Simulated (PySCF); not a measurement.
**C₄H₁₀NOP: a tour of settings**

Aim: see how C₄H₁₀NOP (`CNP(C)C(C)=O`) answers to the choice of functional, basis, grid and SCF options.

The runs use PySCF 2.14.0, with density-fitted response routines of our own; the level of theory stands in each step. All values are computed, except where a source is named. Atoms count from 0, in the outputs and in this text.

## Step 1: The starting structure

17 atoms, charge 0, multiplicity 1; geometry from: GFN2-xTB.

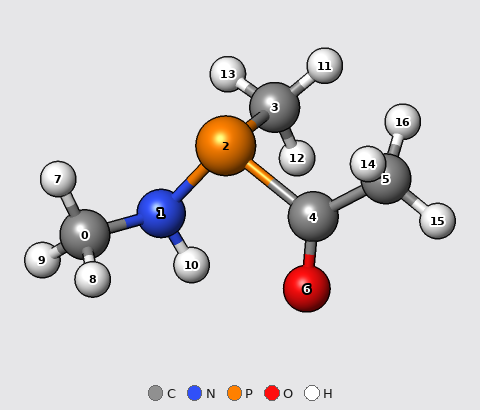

As it starts; carbon grey, nitrogen blue, phosphorus orange, oxygen red, hydrogen white, atoms numbered.

## Step 2: J couplings: KT2/aug-cc-pVDZ in cyclohexane

What the job is given:

```
{"job": {"kind": "j", "xc": "KT2", "basis": "aug-cc-pVDZ", "solvent": "cyclohexane"}, "charge": 0, "multiplicity": 1}
C     -2.461189    -1.210564    -0.273568
N     -1.462763    -0.181374    -0.523401
P     -0.322857     0.165815     0.683393
C     -0.002643     1.930449     0.187075
C      1.233319    -0.486464    -0.152795
C      2.512530    -0.344608     0.610404
O      1.138210    -1.014073    -1.233594
H     -2.827437    -1.102483     0.746573
H     -2.082550    -2.229126    -0.400238
H     -3.295015    -1.063179    -0.962419
H     -1.010323    -0.327336    -1.427214
H      0.802497     2.355706     0.781111
H      0.242395     1.994124    -0.872321
H     -0.917230     2.488065     0.377956
H      2.485891    -1.058247     1.433569
H      3.370448    -0.556406    -0.024131
H      2.589718     0.651731     1.039690
```

Method: KT2/aug-cc-pVDZ indirect spin-spin coupling, non-relativistic, IEF-PCM cyclohexane.

Run with:

```sh
OMP_NUM_THREADS=1 python probes_run.py task.json out
```

This one command runs all jobs of the session in turn.

Output:

```text
coarse grid: 14320 points
cycle   1  E = -637.1228837963  dE =  7.336e-01  |g| = 9.294e-01  |ddm| = 1.005e+01
cycle   2  E = -635.9638887929  dE =  1.159e+00  |g| = 2.390e+00  |ddm| = 4.549e+00
cycle   3  E = -637.2701375979  dE = -1.306e+00  |g| = 4.134e-01  |ddm| = 3.597e+00
cycle   4  E = -637.3112615332  dE = -4.112e-02  |g| = 1.408e-01  |ddm| = 9.628e-01
cycle   5  E = -637.3149053231  dE = -3.644e-03  |g| = 6.378e-02  |ddm| = 3.217e-01
cycle   6  E = -637.3159234599  dE = -1.018e-03  |g| = 1.593e-02  |ddm| = 1.387e-01
cycle   7  E = -637.3159808539  dE = -5.739e-05  |g| = 5.504e-03  |ddm| = 3.524e-02
cycle   8  E = -637.3159891018  dE = -8.248e-06  |g| = 1.223e-03  |ddm| = 1.264e-02
final grid: 132680 points
cycle   9  E = -637.3576585758  dE = -1.348e-04  |g| = 1.209e-02  |ddm| = 4.119e-01
cycle  10  E = -637.3575900913  dE =  6.848e-05  |g| = 1.963e-02  |ddm| = 6.923e-02
cycle  11  E = -637.3576967487  dE = -1.067e-04  |g| = 2.780e-03  |ddm| = 4.339e-02
cycle  12  E = -637.3576984806  dE = -1.732e-06  |g| = 6.614e-04  |ddm| = 4.213e-03
cycle  13  E = -637.3576985760  dE = -9.547e-08  |g| = 1.904e-04  |ddm| = 1.268e-03
cycle  14  E = -637.3576985844  dE = -8.366e-09  |g| = 4.583e-05  |ddm| = 4.107e-04
cycle  15  E = -637.3576985849  dE = -5.077e-10  |g| = 1.877e-05  |ddm| = 1.442e-04
converged SCF energy = -637.3576985849

Indirect spin-spin couplings (Hz)
  i      j    bonds     total        FC       PSO       DSO        SD
  0 C    1 N    1    -12.979   -12.115    -0.240    -0.096    -0.527
  0 C    2 P    2     23.137    23.970    -0.889    -0.023     0.079
  0 C    3 C    3      2.862     2.930     0.004    -0.072         -
  0 C    4 C    3      0.094     0.125    -0.000    -0.031         -
  0 C    7 H    1    145.039   143.835     0.439     0.764         -
  0 C    8 H    1    142.318   141.107     0.464     0.747         -
  0 C    9 H    1    145.884   144.691     0.482     0.711         -
  0 C   10 H    2      0.203     0.144     0.336    -0.277         -
  0 C   11 H    4      0.804     0.970     0.196    -0.362         -
  0 C   12 H    4     -0.446    -0.351     0.156    -0.251         -
  0 C   13 H    4     -0.275    -0.194     0.070    -0.152         -
  0 C   15 H    5     -0.203    -0.120     0.148    -0.231         -
  1 N    2 P    1     37.910    33.837     5.808    -0.113    -1.622
  1 N    3 C    2     -4.606    -4.633     0.037    -0.013     0.003
  1 N    4 C    2     -0.400    -0.502     0.133    -0.015    -0.017
  1 N    5 C    3      0.154     0.138     0.007     0.030    -0.020
  1 N    6 O    3      0.387     0.526    -0.152     0.010     0.002
  1 N    7 H    2      0.423     0.643    -0.214     0.018    -0.024
  1 N    8 H    2      0.999     1.112    -0.195     0.059     0.024
  1 N    9 H    2     -2.876    -2.696    -0.207     0.029    -0.002
  1 N   10 H    1    -76.278   -73.699    -1.969    -0.512    -0.098
  1 N   11 H    3     -7.279    -7.426    -0.042     0.168     0.020
  1 N   12 H    3     -1.802    -1.710    -0.027    -0.087     0.022
  1 N   13 H    3      0.140     0.194     0.041    -0.054    -0.041
  2 P    3 C    1    -21.450   -24.085    -1.960     0.220     4.375
  2 P    4 C    1    -41.216   -36.139    -8.259     0.340     2.841
  2 P    5 C    2     38.956    39.636    -0.295     0.022    -0.407
  2 P    6 O    2      1.359    -4.514     7.217     0.021    -1.365
  2 P    7 H    3      6.773     7.116    -0.465     0.190    -0.067
  2 P    8 H    3     -0.040     0.234    -0.176    -0.152     0.054
  2 P    9 H    3     37.088    37.418     0.047    -0.623     0.245
  2 P   10 H    2    -12.234   -10.754    -1.028    -0.295    -0.157
  2 P   11 H    2     11.968    11.824    -0.081    -0.095     0.320
  2 P   12 H    2     -5.573    -4.253    -0.809    -0.106    -0.404
  2 P   13 H    2      2.375     2.552    -0.366    -0.054     0.244
  2 P   14 H    3      2.235     2.259     0.036     0.067    -0.127
  2 P   15 H    3     19.468    19.488     0.148    -0.513     0.345
  2 P   16 H    3     -3.389    -3.046    -0.312     0.213    -0.243
  3 C    4 C    2      0.160     0.370    -0.285     0.075         -
  3 C    5 C    3     -0.913    -0.933     0.013     0.007         -
  3 C    6 O    3     -1.151    -1.416     0.247     0.017         -
  3 C    8 H    4      0.585     0.734     0.184    -0.333         -
  3 C    9 H    4     -0.547    -0.469     0.143    -0.220         -
  3 C   10 H    3     -1.021    -1.080     0.044     0.014         -
  3 C   11 H    1    140.666   138.953     0.945     0.768         -
  3 C   12 H    1    147.530   145.917     0.802     0.812         -
  3 C   13 H    1    146.540   144.945     0.837     0.758         -
  3 C   14 H    4      0.771     0.844     0.129    -0.203         -
  3 C   16 H    4      0.186     0.106    -0.192     0.273         -
  4 C    5 C    1     70.860    72.424    -1.838     0.274         -
  4 C    6 O    1     17.268     1.413    15.964    -0.109         -
  4 C    7 H    4     -0.294    -0.172     0.070    -0.193         -
  4 C    8 H    4      0.594     0.619    -0.061     0.035         -
  4 C    9 H    4      0.983     1.121     0.130    -0.267         -
  4 C   10 H    3      4.993     5.107    -0.440     0.326         -
  4 C   11 H    3     -0.613    -0.618    -0.184     0.189         -
  4 C   12 H    3      2.959     2.708    -0.124     0.375         -
  4 C   13 H    3      6.440     6.553     0.192    -0.304         -
  4 C   14 H    2     -4.587    -4.586    -0.137     0.136         -
  4 C   15 H    2     -5.185    -4.888    -0.294    -0.004         -
  4 C   16 H    2     -3.840    -3.546    -0.404     0.110         -
  5 C    6 O    2     -0.489    -2.136     1.612     0.035         -
  5 C    9 H    5      0.557     0.644     0.170    -0.257         -
  5 C   11 H    4      0.324     0.283    -0.132     0.174         -
  5 C   13 H    4     -0.725    -0.624     0.186    -0.287         -
  5 C   14 H    1    146.694   144.996     0.958     0.740         -
  5 C   15 H    1    139.966   138.467     0.781     0.717         -
  5 C   16 H    1    140.073   138.388     0.919     0.766         -
  6 O   10 H    4      0.518     0.483     0.412    -0.378         -
  6 O   11 H    4      0.237     0.108    -0.011     0.139         -
  6 O   13 H    4     -0.624    -0.601    -0.206     0.183         -
  6 O   14 H    3     -3.062    -3.458     0.194     0.202         -
  6 O   15 H    3     -0.745    -1.373     0.612     0.016         -
  6 O   16 H    3     -3.173    -3.933     0.490     0.270         -
  7 H    8 H    2    -13.248   -12.865     1.968    -2.350         -
  7 H    9 H    2    -15.650   -15.185     2.020    -2.484         -
  7 H   10 H    3     12.593    13.434     2.483    -3.324         -
  7 H   11 H    5     -0.562    -0.060     0.559    -1.061         -
  7 H   12 H    5     -0.501    -0.059     0.678    -1.120         -
  7 H   14 H    6     -0.208    -0.015     0.152    -0.345         -
  7 H   15 H    6     -0.331     0.004     0.596    -0.931         -
  7 H   16 H    6     -0.383    -0.013     0.391    -0.762         -
  8 H    9 H    2    -11.765   -11.293     2.017    -2.489         -
  8 H   10 H    3      2.698     2.528     0.339    -0.169         -
  8 H   11 H    5     -0.285     0.256     0.778    -1.319         -
  8 H   12 H    5     -0.376    -0.029     0.665    -1.013         -
  8 H   13 H    5     -0.362     0.071     0.758    -1.191         -
  8 H   16 H    6     -0.332    -0.009     0.490    -0.814         -
  9 H   10 H    3      1.001     0.990     0.652    -0.641         -
  9 H   11 H    5     -0.511    -0.074     0.793    -1.230         -
  9 H   12 H    5     -0.230    -0.058     0.448    -0.620         -
  9 H   14 H    6     -0.345    -0.045     0.561    -0.860         -
  9 H   16 H    6     -0.296     0.061     0.629    -0.987         -
 10 H   11 H    4     -0.830    -0.256     0.872    -1.445         -
 10 H   12 H    4      0.562    -0.049    -1.052     1.663         -
 10 H   13 H    4     -0.309    -0.084     0.552    -0.776         -
 10 H   14 H    5     -0.310     0.089     0.638    -1.037         -
 10 H   15 H    5     -0.600    -0.363     0.542    -0.779         -
 10 H   16 H    5     -0.461    -0.074     0.534    -0.921         -
 11 H   12 H    2    -13.039   -12.867     2.103    -2.275         -
 11 H   13 H    2    -14.611   -14.446     2.190    -2.355         -
 11 H   16 H    5      0.831     0.023    -1.735     2.542         -
 12 H   13 H    2    -12.759   -12.621     2.085    -2.223         -
 12 H   14 H    5     -0.605    -0.246     0.788    -1.147         -
 12 H   16 H    5      0.181     0.013    -0.215     0.383         -
 13 H   14 H    5     -0.417     0.047     0.764    -1.228         -
 13 H   15 H    5     -0.477    -0.074     0.868    -1.272         -
 14 H   15 H    2    -15.338   -14.936     2.144    -2.546         -
 14 H   16 H    2    -18.578   -18.338     2.050    -2.290         -
 15 H   16 H    2    -12.758   -12.331     2.165    -2.592         -
```

It took 66 s on 1 thread of Arm Neoverse N1, shared host; peak memory 0.87 GiB.

The basis is not made for couplings: without tight functions at the nuclei these values are rough.

A choice of the couplings up to four bonds, sorted by the number of bonds, with means over like pairs; isotopes 13C, 1H, 15N, 17O, 31P:

| pair | bonds | J (Hz) | Fermi contact (Hz) | dihedral (°) |
| --- | --- | --- | --- | --- |
| C3–H11 | 1 | 144.9 | 143.3 | – |
| C0–H7 | 1 | 144.4 | 143.2 | – |
| C5–H14 | 1 | 142.2 | 140.6 | – |
| N1–H10 | 1 | -76.3 | -73.7 | – |
| C4–C5 | 1 | 70.9 | 72.4 | – |
| P2–C4 | 1 | -41.2 | -36.1 | – |
| N1–P2 | 1 | 37.9 | 33.8 | – |
| P2–C3 | 1 | -21.4 | -24.1 | – |
| C4–O6 | 1 | 17.3 | 1.4 | – |
| P2–C5 | 2 | 39.0 | 39.6 | – |
| C0–P2 | 2 | 23.1 | 24.0 | – |
| H14–H15 | 2 | -15.6 | -15.2 | – |
| H7–H8 | 2 | -13.6 | -13.1 | – |
| H11–H12 | 2 | -13.5 | -13.3 | – |
| P2–H10 | 2 | -12.2 | -10.8 | – |
| N1–C3 | 2 | -4.6 | -4.6 | – |
| C4–H14 | 2 | -4.5 | -4.3 | – |
| P2–H11 | 2 | 2.9 | 3.4 | – |
| P2–H7 | 3 | 14.6 | 14.9 | – |
| P2–H14 | 3 | 6.1 | 6.2 | – |
| H7–H10 | 3 | 5.4 | 5.7 | – |
| C4–H10 | 3 | 5.0 | 5.1 | -19 |
| N1–H11 | 3 | -3.0 | -3.0 | – |
| C4–H11 | 3 | 2.9 | 2.9 | – |
| C0–C3 | 3 | 2.9 | 2.9 | -153 |
| O6–H14 | 3 | -2.3 | -2.9 | – |
| C3–O6 | 3 | -1.2 | -1.4 | -100 |

The spin-dipole term was solved for some atoms only; pairs without it lack that part.

The response was solved for the nuclei of C, H, N, P alone, so couplings that need other nuclei can be missing.

Quadrupole couplings from the field gradients of the same density:

| atom | isotope | eQq/h (MHz) | η |
| --- | --- | --- | --- |
| O6 | 17O | 9.823 | 0.37 |
| N1 | 14N | -4.489 | 0.14 |

## Step 3: Indirect couplings: wB97X/3-21G

The job, as its differences from that of step 2:

```diff
@@ -1,2 +1,2 @@
-{"job": {"kind": "j", "xc": "KT2", "basis": "aug-cc-pVDZ", "solvent": "cyclohexane"}, "charge": 0, "multiplicity": 1}
+{"job": {"kind": "j", "xc": "wB97X", "basis": "3-21G"}, "charge": 0, "multiplicity": 1}
 C     -2.461189    -1.210564    -0.273568
```

Level: wB97X/3-21G indirect spin-spin coupling, non-relativistic, gas phase.

Output:

```text
coarse grid: 14320 points
cycle   1  E = -626.1574328223  dE =  7.631e-01  |g| = 8.187e-01  |ddm| = 3.913e+00
cycle   2  E = -626.0356979637  dE =  1.217e-01  |g| = 1.232e+00  |ddm| = 1.870e+00
cycle   3  E = -626.3087511526  dE = -2.731e-01  |g| = 4.929e-02  |ddm| = 1.169e+00
cycle   4  E = -626.3095976400  dE = -8.465e-04  |g| = 3.638e-02  |ddm| = 9.972e-02
cycle   5  E = -626.3099150639  dE = -3.174e-04  |g| = 8.637e-03  |ddm| = 5.160e-02
cycle   6  E = -626.3099503207  dE = -3.526e-05  |g| = 3.246e-03  |ddm| = 2.542e-02
cycle   7  E = -626.3099553595  dE = -5.039e-06  |g| = 8.507e-04  |ddm| = 8.289e-03
final grid: 132680 points
cycle   8  E = -626.3443978284  dE = -5.730e-05  |g| = 5.689e-03  |ddm| = 2.316e-02
cycle   9  E = -626.3444027080  dE = -4.880e-06  |g| = 4.011e-03  |ddm| = 7.837e-03
cycle  10  E = -626.3444061941  dE = -3.486e-06  |g| = 5.069e-04  |ddm| = 3.332e-03
cycle  11  E = -626.3444062629  dE = -6.873e-08  |g| = 3.202e-04  |ddm| = 1.028e-03
cycle  12  E = -626.3444062919  dE = -2.902e-08  |g| = 1.117e-04  |ddm| = 4.307e-04
cycle  13  E = -626.3444062954  dE = -3.527e-09  |g| = 3.177e-05  |ddm| = 1.972e-04
cycle  14  E = -626.3444062963  dE = -8.431e-10  |g| = 1.467e-05  |ddm| = 1.122e-04
converged SCF energy = -626.3444062963

Indirect spin-spin couplings (Hz)
  i      j    bonds     total        FC       PSO       DSO        SD
  0 C    1 N    1     -6.866    -6.073    -0.275    -0.103    -0.415
  0 C    2 P    2     17.147    17.877    -0.784    -0.020     0.074
  0 C    3 C    3      2.872     2.944    -0.000    -0.072         -
  0 C    4 C    3      0.014     0.053    -0.009    -0.030         -
  0 C    7 H    1     94.406    92.822     0.752     0.832         -
  0 C    8 H    1     93.181    91.541     0.819     0.821         -
  0 C    9 H    1     95.580    94.017     0.776     0.787         -
  0 C   10 H    2     -0.353    -0.332     0.217    -0.238         -
  0 C   11 H    4      0.257     0.515     0.099    -0.357         -
  0 C   12 H    4     -0.333    -0.157     0.072    -0.248         -
  0 C   13 H    4     -0.291    -0.171     0.031    -0.150         -
  0 C   15 H    5     -0.196    -0.047     0.079    -0.228         -
  0 C   16 H    5     -0.169     0.002     0.071    -0.242         -
  1 N    2 P    1     29.786    26.271     5.239    -0.121    -1.604
  1 N    3 C    2     -6.110    -6.060    -0.022    -0.013    -0.016
  1 N    4 C    2     -1.072    -1.114     0.088    -0.016    -0.031
  1 N    5 C    3      0.236     0.215     0.007     0.029    -0.015
  1 N    6 O    3      0.413     0.505    -0.109     0.011     0.006
  1 N    7 H    2      0.194     0.352    -0.158     0.006    -0.006
  1 N    8 H    2      0.455     0.489    -0.095     0.044     0.017
  1 N    9 H    2     -2.282    -2.133    -0.182     0.019     0.014
  1 N   10 H    1    -49.578   -47.279    -1.817    -0.593     0.110
  1 N   11 H    3     -5.560    -5.726    -0.027     0.165     0.029
  1 N   12 H    3     -1.444    -1.322    -0.056    -0.086     0.019
  1 N   13 H    3     -0.184    -0.089    -0.009    -0.051    -0.036
  2 P    3 C    1      2.372    -1.716    -0.716     0.229     4.574
  2 P    4 C    1    -24.844   -22.361    -6.325     0.342     3.500
  2 P    5 C    2     25.174    25.930    -0.414     0.025    -0.367
  2 P    6 O    2      3.881    -3.555     8.628     0.012    -1.204
  2 P    7 H    3      7.026     7.186    -0.279     0.193    -0.074
  2 P    8 H    3     -0.102     0.216    -0.180    -0.141     0.003
  2 P    9 H    3     20.450    20.978    -0.149    -0.608     0.228
  2 P   10 H    2     -4.503    -2.950    -1.219    -0.236    -0.098
  2 P   11 H    2      8.108     8.144    -0.109    -0.062     0.135
  2 P   12 H    2     -3.083    -1.848    -0.772    -0.070    -0.393
  2 P   13 H    2      0.121     0.033    -0.041    -0.022     0.151
  2 P   14 H    3      1.281     1.337     0.016     0.075    -0.147
  2 P   15 H    3     12.911    13.157    -0.049    -0.498     0.301
  2 P   16 H    3     -0.043     0.275    -0.280     0.224    -0.262
  3 C    4 C    2      0.919     0.998    -0.152     0.073         -
  3 C    5 C    3     -0.662    -0.691     0.022     0.007         -
  3 C    6 O    3     -0.857    -1.077     0.205     0.015         -
  3 C    8 H    4      0.250     0.471     0.108    -0.329         -
  3 C    9 H    4     -0.563    -0.420     0.075    -0.218         -
  3 C   10 H    3     -0.621    -0.727     0.086     0.021         -
  3 C   11 H    1     88.062    85.917     1.293     0.853         -
  3 C   12 H    1     96.449    94.399     1.162     0.888         -
  3 C   13 H    1     96.129    94.172     1.125     0.831         -
  3 C   15 H    4     -0.275    -0.189     0.082    -0.168         -
  3 C   16 H    4      0.160    -0.025    -0.086     0.271         -
  4 C    5 C    1     25.862    26.851    -1.269     0.280         -
  4 C    6 O    1     28.444    11.383    17.205    -0.144         -
  4 C    7 H    4     -0.206    -0.026     0.010    -0.190         -
  4 C    8 H    4      0.517     0.558    -0.077     0.036         -
  4 C    9 H    4      0.765     0.995     0.032    -0.263         -
  4 C   10 H    3      4.121     4.189    -0.399     0.331         -
  4 C   11 H    3     -0.173    -0.256    -0.103     0.186         -
  4 C   12 H    3      2.972     2.647    -0.045     0.370         -
  4 C   13 H    3      5.418     5.629     0.090    -0.300         -
  4 C   14 H    2     -5.021    -5.091    -0.081     0.151         -
  4 C   15 H    2     -4.272    -4.002    -0.288     0.019         -
  4 C   16 H    2     -3.280    -3.114    -0.288     0.122         -
  5 C    6 O    2     -0.627    -2.266     1.611     0.028         -
  5 C    9 H    5      0.268     0.430     0.092    -0.254         -
  5 C   10 H    4     -0.230    -0.086     0.076    -0.220         -
  5 C   11 H    4      0.435     0.331    -0.071     0.174         -
  5 C   13 H    4     -0.408    -0.232     0.105    -0.281         -
  5 C   14 H    1     91.811    89.746     1.255     0.810         -
  5 C   15 H    1     95.396    93.476     1.133     0.787         -
  5 C   16 H    1     92.247    90.174     1.236     0.836         -
  6 O   10 H    4      0.403     0.464     0.306    -0.367         -
  6 O   11 H    4      0.274     0.082     0.063     0.128         -
  6 O   13 H    4     -0.269    -0.362    -0.082     0.175         -
  6 O   14 H    3     -2.002    -2.448     0.264     0.182         -
  6 O   15 H    3     -0.451    -1.137     0.685     0.001         -
  6 O   16 H    3     -1.690    -2.537     0.597     0.250         -
  7 H    8 H    2     -9.878    -8.711     0.976    -2.143         -
  7 H    9 H    2    -11.488   -10.199     0.991    -2.279         -
  7 H   10 H    3      7.049     9.134     1.126    -3.210         -
  7 H   11 H    5     -0.758     0.013     0.272    -1.044         -
  7 H   12 H    5     -0.781    -0.004     0.324    -1.101         -
  7 H   14 H    6     -0.279    -0.003     0.063    -0.340         -
  7 H   15 H    6     -0.605     0.001     0.311    -0.917         -
  7 H   16 H    6     -0.558    -0.006     0.200    -0.752         -
  8 H    9 H    2     -8.602    -7.351     1.027    -2.278         -
  8 H   10 H    3      1.833     1.952    -0.034    -0.086         -
  8 H   11 H    5     -0.757     0.153     0.388    -1.298         -
  8 H   12 H    5     -0.657     0.016     0.323    -0.996         -
  8 H   13 H    5     -0.717     0.074     0.381    -1.171         -
  8 H   15 H    6     -0.358     0.035     0.195    -0.588         -
  8 H   16 H    6     -0.556     0.006     0.240    -0.801         -
  9 H   10 H    3      0.456     0.827     0.183    -0.553         -
  9 H   11 H    5     -0.839    -0.014     0.385    -1.210         -
  9 H   12 H    5     -0.415     0.006     0.191    -0.612         -
  9 H   13 H    5     -0.274     0.002     0.102    -0.378         -
  9 H   14 H    6     -0.576    -0.009     0.279    -0.846         -
  9 H   15 H    6     -0.432     0.152     0.323    -0.908         -
  9 H   16 H    6     -0.617     0.038     0.317    -0.972         -
 10 H   11 H    4     -1.081    -0.088     0.410    -1.402         -
 10 H   12 H    4      1.101     0.013    -0.574     1.662         -
 10 H   13 H    4     -0.607    -0.090     0.224    -0.740         -
 10 H   14 H    5     -0.633     0.079     0.300    -1.011         -
 10 H   15 H    5     -0.624    -0.128     0.271    -0.767         -
 10 H   16 H    5     -0.685    -0.040     0.252    -0.898         -
 11 H   12 H    2    -10.041    -8.929     0.976    -2.089         -
 11 H   13 H    2    -11.426   -10.284     1.026    -2.169         -
 11 H   15 H    5     -0.185     0.022     0.177    -0.385         -
 11 H   16 H    5      1.840     0.209    -0.866     2.498         -
 12 H   13 H    2    -10.764    -9.677     0.966    -2.052         -
 12 H   14 H    5     -0.749    -0.065     0.434    -1.118         -
 12 H   16 H    5      0.240     0.022    -0.175     0.394         -
 13 H   14 H    5     -0.762     0.030     0.410    -1.202         -
 13 H   15 H    5     -0.761     0.029     0.457    -1.247         -
 13 H   16 H    5     -0.229     0.205     0.238    -0.673         -
 14 H   15 H    2    -11.982   -10.726     1.116    -2.372         -
 14 H   16 H    2    -14.250   -13.248     1.096    -2.098         -
 15 H   16 H    2     -9.971    -8.649     1.096    -2.418         -
```

It took 36 s on 1 thread of Arm Neoverse N1, shared host; peak memory 0.58 GiB.

The basis is not made for couplings: without tight functions at the nuclei these values are rough.

Key values: J(C0,H7) 94.4 Hz, J(C3,H11) 93.5 Hz, J(C5,H14) 93.2 Hz (means over like pairs).

(Continued in part 2 of 2.)
